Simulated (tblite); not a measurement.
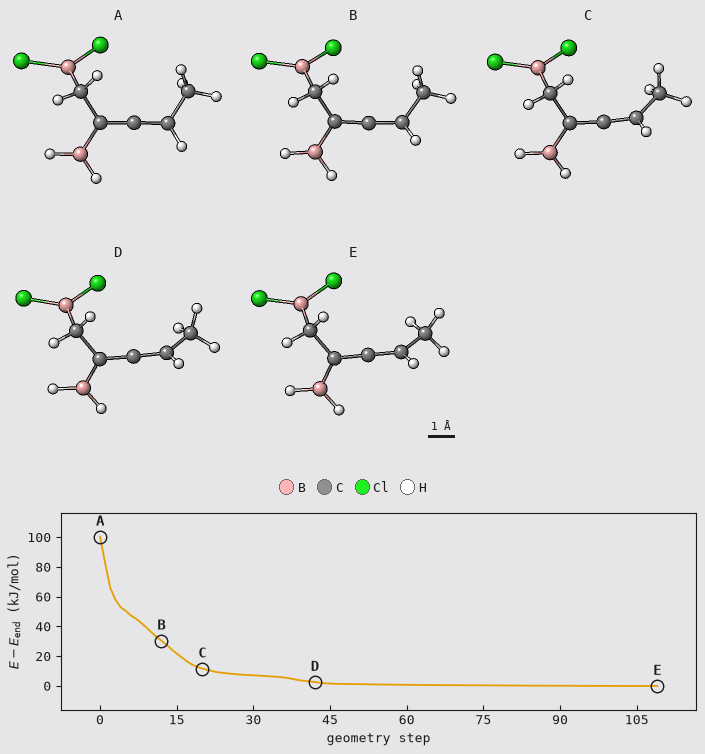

Frames of a relaxation of C5H8B2Cl2, marked on the history of the run. The picture is a ball-and-stick view, seen at a tilt.

Method: GFN2-xTB geometry optimisation, gas phase (tblite). 

Question: Describe the path.

Answer: After 109 geometry steps the energy has fallen by 100.4 kJ/mol. The largest move after the best rigid fit is that of an H atom, 1.20 Å. By element the largest moves are H 1.20 Å, C 0.47 Å, Cl 0.42 Å, B 0.25 Å. Some distances before and after: B–Cl 1.846 → 1.717 Å, B–C 1.565 → 1.536 Å, C–C 1.508 → 1.534 Å, C–H 1.112 → 1.093 Å. Bond angles that change, for instance: C–C–C 119.4° → 124.4°, C–C–H 119.6° → 115.8°, C–C–H 111.5° → 108.5°. Among other motions, groups turn about C–C by about 60°. From step 0 to 12: an H atom moves most (0.51 Å), energy −70.0 kJ/mol. From step 12 to 20: an H atom moves most (0.51 Å), energy −18.8 kJ/mol. From step 20 to 42: an H atom moves most (0.40 Å), energy −9.03 kJ/mol. From step 42 to 109: an H atom moves most (0.39 Å), energy −2.66 kJ/mol.

```csv
step,"E − E(0), kJ/mol"
0,0.00
1,-17.81
2,-34.39
3,-42.37
4,-47.35
5,-49.89
6,-52.98
7,-55.14
8,-57.91
9,-60.91
10,-64.21
15,-78.64
20,-88.75
26,-92.36
31,-93.46
36,-94.75
41,-97.39
46,-98.96
52,-99.31
57,-99.55
62,-99.74
67,-99.89
73,-100.01
78,-100.09
83,-100.22
88,-100.28
93,-100.33
99,-100.41
104,-100.43
109,-100.44
```

Run time: the GFN2-xTB geometry optimisation behind this (17 atoms in its input) needed 1.7 s of wall time on one thread of Arm Neoverse N1, with a peak memory of 0.18 GiB. The host was shared with other jobs, which can slow a run.
